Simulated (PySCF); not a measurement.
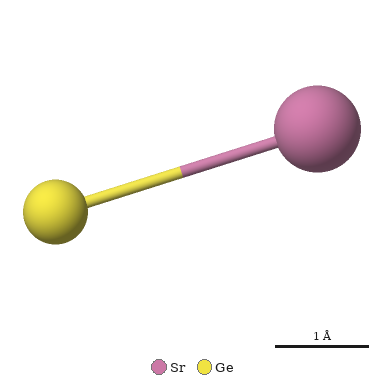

A diatomic species, drawn at its r2SCAN/def2-SVP (UKS) bond length. Charge 0, triplet. Singly occupied orbitals: π↑↑. Program: PySCF 2.14.0; Sr def2-SVP with ECP28, Ge def2-SVP; scalar-relativistic core potentials.

Give the equilibrium distance, the harmonic wavenumber and the dissociation energy to ground-configuration atoms with M06-L/def2-SVP (UKS); r2SCAN/def2-SVP (UKS).

The species is GeSr.

```json
{"level": "M06-L/def2-SVP (UKS)", "r_e (Å)": "2.967", "ω_e (cm⁻¹)": "169", "D_e (eV)": "1.46"}
{"level": "r2SCAN/def2-SVP (UKS)", "r_e (Å)": "2.985", "ω_e (cm⁻¹)": "165", "D_e (eV)": "1.83"}
```

The determinant isn't a pure spin state (⟨S²⟩ up to 2.59).
